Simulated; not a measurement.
# Transmission past a defect: (4,1) C nanotube, vacancy of one C

Aim: how much does this defect scatter, and at which energies?

Main program and level: unnamed code; DFT PBE, plane waves, PAW; relaxation of a wire's period, in the first sound run; inputs show where later runs differ.

### 1. Set-up

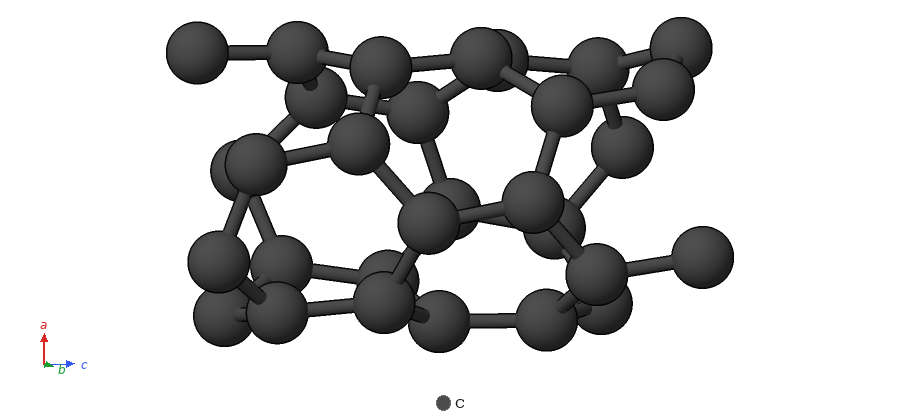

The starting structure, seen from the side, with the c axis across the page (carbon dark grey). Some periodic images of atoms are drawn too.

The cell holds 28 atoms: 28 C. Its edges and angles: a = 10.388 Å, b = 10.378 Å, c = 6.507 Å, α = 90.0°, β = 90.0°, γ = 90.0°. Vacuum lies along a and b. The structure's axis is c.

### 2. Relaxation of atoms and period

Band widths follow the bond lengths, so the wire is relaxed first. The atoms and the third cell vector are free; the box across stays fixed as vacuum. A Fermi-Dirac smearing is set since the result may be a metal. The pressure printed is a third of the stress's trace over the whole box, vacuum included; only the stress along the axis is relaxed.

input.yaml reads:

```yaml
crystal:
  lattice:
    - [10.388, 0.0, 0.0]
    - [0.0, 10.378, 0.0]
    - [0.0, 0.0, 6.5072574868]
  atoms:
    - { symbol: C, position: [0.41364168, 0.64967209, 0.0] }
    - { symbol: C, position: [0.672664525, 0.499981081, 0.0] }
    - { symbol: C, position: [0.334972504, 0.449033153, 0.071428571] }
    - { symbol: C, position: [0.538407965, 0.668495702, 0.071428571] }
    - { symbol: C, position: [0.344401615, 0.574977143, 0.142857143] }
    - { symbol: C, position: [0.512887162, 0.327616111, 0.142857143] }
    - { symbol: C, position: [0.392317227, 0.364842847, 0.214285714] }
    - { symbol: C, position: [0.670735811, 0.47421938, 0.214285714] }
    - { symbol: C, position: [0.563070409, 0.660881015, 0.285714286] }
    - { symbol: C, position: [0.60764803, 0.364842847, 0.285714286] }
    - { symbol: C, position: [0.35730615, 0.597349989, 0.357142857] }
    - { symbol: C, position: [0.655563641, 0.574977143, 0.357142857] }
    - { symbol: C, position: [0.373397841, 0.382414387, 0.428571429] }
    - { symbol: C, position: [0.461557291, 0.668495702, 0.428571429] }
    - { symbol: C, position: [0.327300732, 0.499981081, 0.5] }
    - { symbol: C, position: [0.586323576, 0.350290072, 0.5] }
    - { symbol: C, position: [0.461557291, 0.33146646, 0.571428571] }
    - { symbol: C, position: [0.664992753, 0.550929008, 0.571428571] }
    - { symbol: C, position: [0.487078094, 0.672346051, 0.642857143] }
    - { symbol: C, position: [0.655563641, 0.424985019, 0.642857143] }
    - { symbol: C, position: [0.329229446, 0.525742782, 0.714285714] }
    - { symbol: C, position: [0.60764803, 0.635119315, 0.714285714] }
    - { symbol: C, position: [0.392317227, 0.635119315, 0.785714286] }
    - { symbol: C, position: [0.436894847, 0.339081146, 0.785714286] }
    - { symbol: C, position: [0.344401615, 0.424985019, 0.857142857] }
    - { symbol: C, position: [0.642659107, 0.402612173, 0.857142857] }
    - { symbol: C, position: [0.538407965, 0.33146646, 0.928571429] }
    - { symbol: C, position: [0.626567416, 0.617547775, 0.928571429] }
kpoints:
  mp_grid: { grid: [1, 1, 13] }
scf:
  occupations: { method: fermi_dirac, width: 0.05 }
hamiltonian:
  xc: pbe
relax:
  cell: { fix: [a, b, alpha, beta, gamma] }
  max_steps: 60
```

Command:

```bash
$ dft run input.yaml --threads 8 --pin off --max-ram 16384MiB --backend cpu --events-out ev --progress --plain --runs-dir out
```

Numbers of over 12 decimals in the logs are rounded to 6 here.

Output:

```text
Engine: dft, aarch64-unknown-linux-gnu
Pseudopotentials: kind: paw
Pseudopotential: C, paw, valence charge 4, recommended cutoff 420 eV (normal), C.paw
Functional definition: PBE
  parameter kappa = 0.804
  parameter beta = 0.066725
  exchange = pbe_x(kappa = kappa, mu = beta*pi^2/3)
  correlation = pbe_c(beta = beta)
Crystal: 28 atoms, lattice volume = 701.526 Å³
Basis set: ecut = 420 eV, 13761 PW (Γ), exchange–correlation on 144×144×90 points (8 copies of the dense FFT grid, shifted against one another)
Bands: 84, of which v1, the nominal top of the filled ones, is band 56 counted from 1 (55 counted from 0)
Symmetry: 2 space group operations
Space group: P21 (ITA 4), of the structure as read, at distance tolerance 8.9e-5 Å
k-points: 7 of 13 (time reversal used)
Non-local potential: C, projectors of the file, l = 0: 2, l = 1: 2, l = 2: 1
PAW form: soft (Blöchl's): semilocal exchange-correlation on the pseudo side does not see the compensation charge
PAW one-centre angular grid: C, 110 points (default); XC on 64 Gauss nodes
Initial density: superposition of atomic densities (neutral atoms: chi_scale 0, normalization atom), corrected by the library's trained network
Initial wavefunctions: pseudopotential atomic-orbital guess
Functional: x = pbe(κ = 0.804, μ = 0.219515), c = pbe(β = 0.066725)
SCF iter   1: F=—  HF=-7007.828161 eV  |F-HF|=—  |Δ(HF+E_count)|=         —  Δρ=6.77e-3  dr2=1.71e-1  ethr=1.77e-3  ⟨swp⟩=12.4  Hψ=3886  notcnv=0  defer=82
preconditioner: auto → LDOS  [metal: Δε(μ)=0.085 eV  Ē_g=14.029 eV  σ=0.050 eV  W_gap=0.40  n_scr=88 (ndim 8)  ℏωp=14.8 eV  f_vac=0.627  D(μ)=3.50/eV (n_scr^D=8)  β→1.0]
SCF iter   2: F=—  HF=-7007.848688 eV  |F-HF|=—  |Δ(HF+E_count)|=   2.05e-2  Δρ=1.70e-3  dr2=2.65e-2  ethr=1.52e-4  ⟨swp⟩=2.7  Hψ=1152  notcnv=0  defer=133
SCF iter   3: F=—  HF=-7007.843089 eV  |F-HF|=—  |Δ(HF+E_count)|=   5.60e-3  Δρ=5.69e-4  dr2=6.06e-3  ethr=2.36e-5  ⟨swp⟩=2.4  Hψ=979  notcnv=0  defer=133
SCF iter   4: F=—  HF=-7007.841480 eV  |F-HF|=—  |Δ(HF+E_count)|=   1.61e-3  Δρ=1.04e-4  dr2=7.57e-5  ethr=5.41e-6  ⟨swp⟩=2.0  Hψ=754  notcnv=0  defer=133
SCF iter   5: F=—  HF=-7007.841668 eV  |F-HF|=—  |Δ(HF+E_count)|=   1.88e-4  Δρ=2.55e-5  dr2=6.74e-6  ethr=6.76e-8  ⟨swp⟩=2.0  Hψ=889  notcnv=0  defer=133
SCF iter   6: F=-7007.841671 eV  HF=-7007.841671 eV  |F-HF|=9.74e-8  |Δ(HF+E_count)|=   2.51e-6  Δρ=3.45e-6  dr2=5.61e-8  ethr=8.93e-11  ⟨swp⟩=4.0  Hψ=2515  notcnv=0
SCF 1 converged in 6 iterations: F = -7007.841671 eV  dr2 = 5.61e-8
  greatest PAW one-centre occupation: 0.681 electrons in one spin orbital (limit 2), on the C atom at site 14 (counted from 0), in its partial waves of l = 0
relax step   1: F+E_penalty+E_count = -7007.84167107 eV  Δ(F+E_penalty+E_count) = +0.000e0 eV  max|allowed force component| = 1.569e0 eV/Å  Δτ_max = 0.0000 Å  P = +6.932 GPa  Ω = 701.526 Å³  fix = [a, b, alpha, beta, gamma]  reactions: a +8.985, b +8.985 GPa; gamma +0.000 GPa/rad  (6 SCF iters, dr2 threshold 1.00e-7 eV, accepted)
Crystal: 28 atoms, lattice volume = 700.338 Å³
Basis set: ecut = 420 eV, 13753 PW (Γ), exchange–correlation on 144×144×90 points (8 copies of the dense FFT grid, shifted against one another)
Initial density: handed on by an earlier stage of this run
Initial wavefunctions: those handed on with the density
iter 1 solved again at ethr=1.11e-3 eV; its pass at ethr=3.10e-3 eV (dr2=1.24e0 eV) is discarded
SCF iter   1: F=—  HF=-7009.844861 eV  |F-HF|=—  |Δ(HF+E_count)|=         —  Δρ=1.36e-2  dr2=1.18e0  ethr=1.11e-3  ⟨swp⟩=3.9  Hψ=2621  notcnv=0
preconditioner: auto → LDOS  [metal: Δε(μ)=0.175 eV  Ē_g=13.543 eV  σ=0.050 eV  W_gap=0.47  n_scr=88 (ndim 8)  ℏωp=14.8 eV  f_vac=0.612  D(μ)=4.25/eV (n_scr^D=10)  β→1.0]
SCF iter   2: F=—  HF=-7009.820124 eV  |F-HF|=—  |Δ(HF+E_count)|=   2.47e-2  Δρ=8.10e-3  dr2=1.06e0  ethr=1.06e-3  ⟨swp⟩=5.3  Hψ=1661  notcnv=0  defer=10
SCF iter   3: F=—  HF=-7009.501421 eV  |F-HF|=—  |Δ(HF+E_count)|=   3.19e-1  Δρ=8.60e-4  dr2=2.18e-3  ethr=9.44e-4  ⟨swp⟩=2.7  Hψ=1013  notcnv=0  defer=104
SCF iter   4: F=—  HF=-7009.501549 eV  |F-HF|=—  |Δ(HF+E_count)|=   1.28e-4  Δρ=1.11e-4  dr2=4.98e-5  ethr=1.94e-6  ⟨swp⟩=2.9  Hψ=992  notcnv=0  defer=123
SCF iter   5: F=-7009.501590 eV  HF=-7009.501588 eV  |F-HF|=1.86e-6  |Δ(HF+E_count)|=   3.94e-5  Δρ=1.86e-5  dr2=1.42e-6  ethr=2.50e-9  ⟨swp⟩=5.1  Hψ=2171  notcnv=0
SCF 2 converged in 5 iterations: F = -7009.501590 eV  dr2 = 1.42e-6
  greatest PAW one-centre occupation: 0.671 electrons in one spin orbital (limit 2), on the C atom at site 14 (counted from 0), in its partial waves of l = 0
relax step   2: F+E_penalty+E_count = -7009.50159024 eV  Δ(F+E_penalty+E_count) = -1.660e0 eV  max|allowed force component| = 8.832e-1 eV/Å  Δτ_max = 0.0570 Å  P = +2.427 GPa  Ω = 700.338 Å³  energy of the carried Pulay correction = +1.398e-3 eV  fix = [a, b, alpha, beta, gamma]  reactions: a +3.225, b +3.226 GPa; gamma +0.000 GPa/rad  (5 SCF iters, dr2 threshold 2.80e-6 eV, accepted)
Crystal: 28 atoms, lattice volume = 700.767 Å³
iter 1 solved again at ethr=2.90e-4 eV; its pass at ethr=3.10e-3 eV (dr2=3.25e-1 eV) is discarded
SCF iter   1: F=—  HF=-7009.916381 eV  |F-HF|=—  |Δ(HF+E_count)|=         —  Δρ=6.98e-3  dr2=3.16e-1  ethr=2.90e-4  ⟨swp⟩=5.1  Hψ=2609  notcnv=0  defer=2
preconditioner: auto → LDOS  [insulator: Δε(μ)=0.134 eV  Ē_g=13.473 eV  σ=0.050 eV  W_gap=0.58  n_scr=88 (ndim 8)  ℏωp=14.8 eV  f_vac=0.608  D(μ)=3.11/eV (n_scr^D=8)  ε∞_Penn≈2.2  β→1.0]
SCF iter   2: F=—  HF=-7009.923506 eV  |F-HF|=—  |Δ(HF+E_count)|=   7.12e-3  Δρ=4.34e-3  dr2=3.36e-1  ethr=2.82e-4  ⟨swp⟩=5.4  Hψ=1667  notcnv=0  defer=20
SCF iter   3: F=—  HF=-7009.820964 eV  |F-HF|=—  |Δ(HF+E_count)|=   1.03e-1  Δρ=4.90e-4  dr2=9.68e-4  ethr=2.82e-4  ⟨swp⟩=3.4  Hψ=1142  notcnv=0  defer=40
SCF iter   4: F=—  HF=-7009.820922 eV  |F-HF|=—  |Δ(HF+E_count)|=   4.17e-5  Δρ=7.37e-5  dr2=2.15e-5  ethr=8.64e-7  ⟨swp⟩=2.3  Hψ=1078  notcnv=0  defer=48
SCF iter   5: F=-7009.820932 eV  HF=-7009.820932 eV  |F-HF|=7.39e-7  |Δ(HF+E_count)|=   9.50e-6  Δρ=1.24e-5  dr2=5.66e-7  ethr=2.50e-9  ⟨swp⟩=5.0  Hψ=2106  notcnv=0
SCF 3 converged in 5 iterations: F = -7009.820932 eV  dr2 = 5.66e-7
  greatest PAW one-centre occupation: 0.667 electrons in one spin orbital (limit 2), on the C atom at site 14 (counted from 0), in its partial waves of l = 0
relax step   3: F+E_penalty+E_count = -7009.82093231 eV  Δ(F+E_penalty+E_count) = -3.193e-1 eV  max|allowed force component| = 3.197e-1 eV/Å  Δτ_max = 0.0284 Å  P = +0.260 GPa  Ω = 700.767 Å³  energy of the carried Pulay correction = +8.925e-4 eV  fix = [a, b, alpha, beta, gamma]  reactions: a +0.453, b +0.453 GPa; gamma -0.000 GPa/rad  (5 SCF iters, dr2 threshold 2.80e-6 eV, accepted)
[...]
relax step   4: F+E_penalty+E_count = -7009.84309535 eV  Δ(F+E_penalty+E_count) = -2.216e-2 eV  max|allowed force component| = 6.009e-2 eV/Å  Δτ_max = 0.0056 Å  P = +0.041 GPa  Ω = 700.994 Å³  energy of the carried Pulay correction = +6.251e-4 eV  fix = [a, b, alpha, beta, gamma]  reactions: a +0.039, b +0.040 GPa; gamma +0.000 GPa/rad  (5 SCF iters, dr2 threshold 2.80e-6 eV, accepted)
[...]
relax step   5: F+E_penalty+E_count = -7009.84401183 eV  Δ(F+E_penalty+E_count) = -9.165e-4 eV  max|allowed force component| = 2.262e-3 eV/Å  Δτ_max = 0.0013 Å  P = -0.012 GPa  Ω = 700.833 Å³  energy of the carried Pulay correction = +8.147e-4 eV  fix = [a, b, alpha, beta, gamma]  reactions: a -0.026, b -0.026 GPa; gamma +0.000 GPa/rad  (4 SCF iters, dr2 threshold 2.26e-7 eV, accepted)
Initial wavefunctions: pseudopotential atomic-orbital guess (no wavefunctions were taken with the density)
iter 1 solved again at ethr=4.86e-7 eV; its pass at ethr=3.10e-3 eV (dr2=5.44e-4 eV) is discarded
SCF iter   1: F=—  HF=-7009.842833 eV  |F-HF|=—  |Δ(HF+E_count)|=         —  Δρ=6.00e-6  dr2=4.82e-8  ethr=4.86e-7  ⟨swp⟩=14.3  Hψ=7128  notcnv=0  defer=12
eigensolver tolerance schedule: the retry pair's looser diagonalisation over-reported the residual by 11281.95 of it (diagonalisation noise at an unbounded share of the residual, at the tolerance the schedule requests for it); recorded, not acted on — ethr = c·dr2/N_el stays at c = 1.0e-1
preconditioner: auto → LDOS  [insulator: Δε(μ)=0.177 eV  Ē_g=13.534 eV  σ=0.050 eV  W_gap=0.71  n_scr=88 (ndim 8)  ℏωp=14.8 eV  f_vac=0.608  D(μ)=2.53/eV (n_scr^D=4)  ε∞_Penn≈2.2  β→1.0]
SCF iter   2: F=—  HF=-7009.843071 eV  |F-HF|=—  |Δ(HF+E_count)|=   2.38e-4  Δρ=1.54e-6  dr2=6.65e-9  ethr=4.31e-11  ⟨swp⟩=4.4  Hψ=1784  notcnv=0  defer=8
SCF iter   3: F=—  HF=-7009.843071 eV  |F-HF|=—  |Δ(HF+E_count)|=   2.69e-9  Δρ=2.87e-7  dr2=6.37e-10  ethr=5.94e-12  ⟨swp⟩=2.0  Hψ=839  notcnv=0  defer=8
SCF iter   4: F=—  HF=-7009.843071 eV  |F-HF|=—  |Δ(HF+E_count)|=  1.36e-10  Δρ=1.23e-7  dr2=2.87e-10  ethr=1.00e-12  ⟨swp⟩=5.0  Hψ=2034  notcnv=0
SCF iter   5: F=-7009.843071 eV  HF=-7009.843071 eV  |F-HF|=1.82e-11  |Δ(HF+E_count)|=  8.37e-11  Δρ=4.45e-8  dr2=1.95e-11  ethr=1.00e-12  ⟨swp⟩=4.0  Hψ=1672  notcnv=0
SCF 6 converged in 5 iterations: F = -7009.843071 eV  dr2 = 1.95e-11
relax step   6: F+E_penalty+E_count = -7009.84307118 eV  Δ(F+E_penalty+E_count) = +9.406e-4 eV  max|allowed force component| = 2.307e-3 eV/Å  Δτ_max = 0.0000 Å  P = -0.008 GPa  Ω = 700.833 Å³  fix = [a, b, alpha, beta, gamma]  reactions: a -0.015, b -0.016 GPa; gamma +0.001 GPa/rad  stress off target by 7.73e-3 GPa on what of the cell is left free  SCF on the basis re-selected at this cell (its energy is not comparable with the rows above)  (5 SCF iters)
basis re-selected at this cell: Δ(F+E_penalty+E_count) = +9.406e-4 eV, ΔP = +0.004 GPa vs the last step (what re-selecting the basis moved, of the pressure what is left beyond the Pulay correction that the steps carried, after the strain that the cell walked since its last selection, with what the two solves' SCF thresholds leave and, on support functions, any second-order correction that the steps lacked; it is no m [...]
SCF converged after 5 iterations
Free energy (F): -7009.843071 eV
Harris-Foulkes:  -7009.843071 eV  (|F-HF|=1.82e-11)
Internal energy: -7009.818897 eV  (E = F + TS)
E sigma→0 (E₀):  -7009.830984 eV
Entropy (-TS):   -0.024175 eV (-0.863 meV/atom)
Fermi energy:    -0.787555 eV
--- Per-component energies (eV) ---
  E_band       = -1067.250312
  E_kinetic    = 2529.716196
  E_local      = -22890.271114  (includes V_loc(G=0)·N_el)
  E_nonlocal   = 761.439334
  E_hartree    = 10186.674190
  E_xc         = -1336.528699
  E_vxc        = -1654.359112  (∫ρ·V_xc dr)
  E_paw        = -2778.934278  (= ΣΔE_a)
  E_vpaw       = -187.123785  (= ΣTr[D̂ρ^β])
  E_aug_tail   = 0.000203  (compensation charges beyond the density's cutoff)
  E_ewald      = 6518.085271
  E_smearing   = -0.024175  (= −TS)
  E_closure    = -0.000000  (closes the sum)
  Σ components = -7009.843071   (vs F -7009.843071, Δ=0.00e0)
--- Forces (eV/Å), atoms counted from 1 ---
  atom   1  C     -0.00028339    -0.00075477    -0.00228894
  atom   2  C     -0.00053546    -0.00013383     0.00199005
  atom   3  C      0.00054962     0.00010115    -0.00214542
  atom   4  C      0.00023473    -0.00042186     0.00217481
  atom   5  C      0.00049156     0.00004925     0.00211345
  atom   6  C      0.00003718     0.00049563    -0.00196782
  atom   7  C      0.00014985     0.00040475     0.00221311
  atom   8  C     -0.00052650     0.00002859    -0.00190199
  atom   9  C     -0.00002734    -0.00047497    -0.00197888
  atom  10  C     -0.00026432     0.00044620     0.00223256
  atom  11  C      0.00029524    -0.00037580    -0.00230711
  atom  12  C     -0.00055048    -0.00031508     0.00202898
  atom  13  C      0.00042737     0.00021575    -0.00219579
  atom  14  C      0.00016024    -0.00049731     0.00203322
  atom  15  C      0.00053546     0.00013383     0.00199005
  atom  16  C      0.00028339     0.00075477    -0.00228894
  atom  17  C     -0.00023473     0.00042186     0.00217481
  atom  18  C     -0.00054962    -0.00010115    -0.00214542
  atom  19  C     -0.00003718    -0.00049563    -0.00196782
  atom  20  C     -0.00049156    -0.00004925     0.00211345
  atom  21  C      0.00052650    -0.00002859    -0.00190199
  atom  22  C     -0.00014985    -0.00040475     0.00221311
  atom  23  C      0.00026432    -0.00044620     0.00223256
  atom  24  C      0.00002734     0.00047497    -0.00197888
  atom  25  C      0.00055048     0.00031508     0.00202898
  atom  26  C     -0.00029524     0.00037580    -0.00230711
  atom  27  C     -0.00016024     0.00049731     0.00203322
  atom  28  C     -0.00042737    -0.00021575    -0.00219579
  max |Σ_I F_I| component: 4.86e-7 eV/Å
--- Stress (GPa, compression-positive) ---
       -0.015332      -0.000626      -0.000000
       -0.000626      -0.015528      -0.000000
       -0.000000      -0.000000       0.007725
  P = ⅓ Tr σ = -0.0077 GPa (-0.077 kbar)
--- Relaxed structure (5 steps of the walk, 5 accepted, 1 SCFs on fresh bases) ---
  F+E_penalty+E_count = -7009.84307118 eV   max|allowed force component| = 2.307e-3 eV/Å   (the final SCF, on the basis selected at the relaxed cell)
  cell:  # Å, volume = 700.8331 Å³
    - [10.388, 0, 0.0]
    - [0, 10.378, 0.0]
    - [0.0, 0.0, 6.500832]
  atoms:
    - { symbol: C, position: [0.409340, 0.657144, -0.00123896] }
    - { symbol: C, position: [0.681277, 0.499981, 0.00123244] }
    - { symbol: C, position: [0.326739, 0.446494, 0.070193] }
    - { symbol: C, position: [0.540329, 0.676905, 0.072663] }
    - { symbol: C, position: [0.336642, 0.578721, 0.144095] }
    - { symbol: C, position: [0.513525, 0.319015, 0.141624] }
    - { symbol: C, position: [0.386946, 0.358100, 0.215528] }
    - { symbol: C, position: [0.679249, 0.472923, 0.213053] }
    - { symbol: C, position: [0.566235, 0.668905, 0.284477] }
    - { symbol: C, position: [0.613025, 0.358103, 0.286957] }
    - { symbol: C, position: [0.350197, 0.602222, 0.355901] }
    - { symbol: C, position: [0.663323, 0.578729, 0.358382] }
    - { symbol: C, position: [0.367076, 0.376555, 0.427329] }
    - { symbol: C, position: [0.459634, 0.676902, 0.429805] }
    - { symbol: C, position: [0.318689, 0.499981, 0.501232] }
    - { symbol: C, position: [0.590626, 0.342818, 0.498761] }
    - { symbol: C, position: [0.459636, 0.323057, 0.572663] }
    - { symbol: C, position: [0.673226, 0.553468, 0.570193] }
    - { symbol: C, position: [0.486441, 0.680947, 0.641624] }
    - { symbol: C, position: [0.663323, 0.421241, 0.644095] }
    - { symbol: C, position: [0.320716, 0.527040, 0.713053] }
    - { symbol: C, position: [0.613019, 0.641862, 0.715528] }
    - { symbol: C, position: [0.386941, 0.641860, 0.786957] }
    - { symbol: C, position: [0.433730, 0.331057, 0.784477] }
    - { symbol: C, position: [0.336642, 0.421233, 0.858382] }
    - { symbol: C, position: [0.649768, 0.397740, 0.855901] }
    - { symbol: C, position: [0.540331, 0.323060, 0.929805] }
    - { symbol: C, position: [0.632889, 0.623407, 0.927329] }
```

It took 27 s on 8 threads of Arm Neoverse V2, shared host; peak memory 1.9 GiB.

Step by step:

```csv
step,energy less that of the first step (eV),largest force component (eV/Å),pressure (GPa),volume (Å³)
1,0.0000,1.5694,6.93,701.53
2,-1.6599,0.8832,2.43,700.34
3,-1.9793,0.3197,0.26,700.77
4,-2.0014,0.0601,0.04,700.99
5,-2.0023,0.0023,-0.01,700.83
6*,-2.0014,0.0023,-0.01,700.83
```

Relaxation steps marked * repeat the geometry before them on a plane-wave basis chosen anew for their cell, so energy and pressure can jump there.

The run keeps the 2 symmetry operations that it works with, so distortions that break them were not tested.

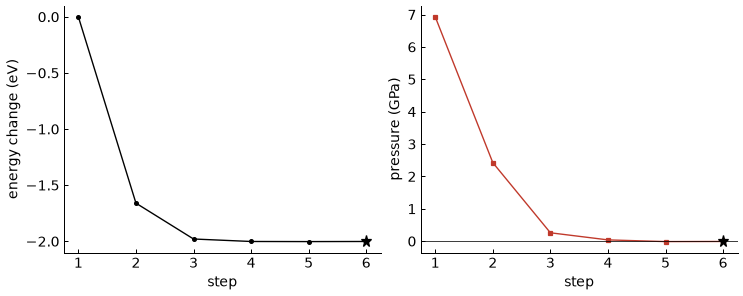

Energy and pressure along the relaxation. Stars mark steps on a basis chosen anew.

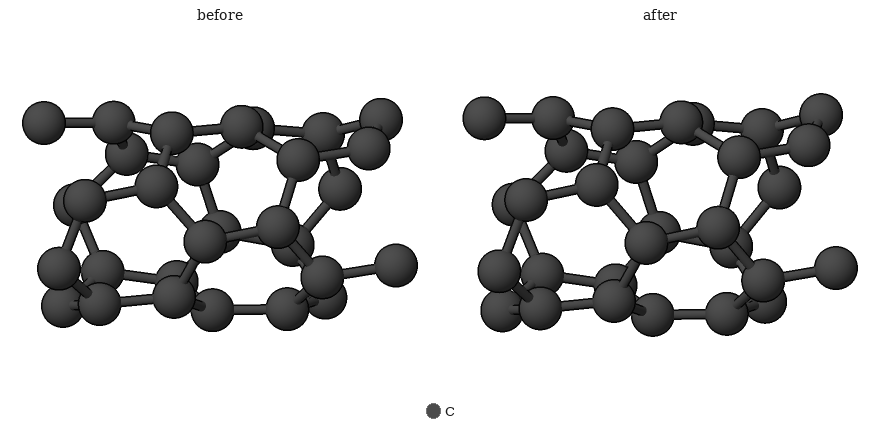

Before and after, at one scale.

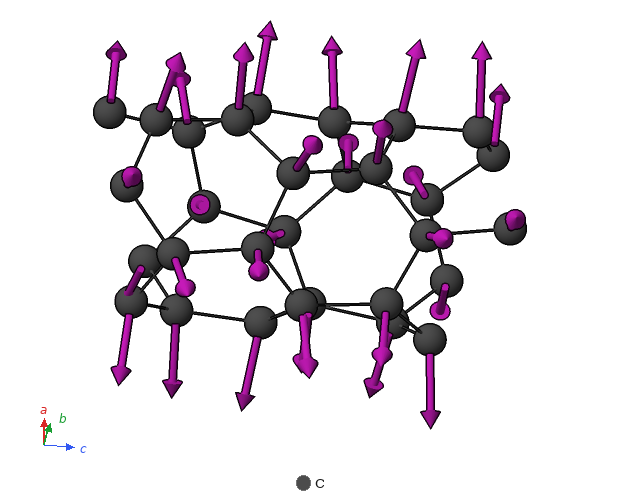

Displacements in the relaxation, exaggerated, measured against the changing cell; the longest in the cell stands for 0.09 Å. Some periodic images of atoms are drawn too.

```csv
cell as run,before,after,change
c (Å),6.507,6.501,-0.1 %
```

The atoms that moved most (Å, along periodic axes as changes of fractional coordinates times the final cell, across vacuum about the mean position):

```csv
atom,dx,dy,dz,length
C9,0.033,0.083,-0.008,0.090
C24,-0.033,-0.083,-0.008,0.090
C17,-0.020,-0.087,0.008,0.090
C4,0.020,0.087,0.008,0.090
C12,0.081,0.039,0.008,0.090
C25,-0.081,-0.039,0.008,0.090
C23,-0.056,0.070,0.008,0.090
C10,0.056,-0.070,0.008,0.090
```

This step gave:

| Item | Value |
| --- | --- |
| energy at zero smearing | -7009.8310 eV |
| cell length along the wire | 6.501 Å |

The cell's length comes to 6.501 Å with spin left out.

(Continued in part 2 of 5.)

[Logs are printed without paths, hosts, clocks, repeated set-up lines and the standing remarks that a program may print on its own settings, such as how far it seeks lower states.]

[Hosts, paths, dates, database ids (printed as entryN), source tags and the programs' standing remarks are cut or masked in the printed files.]
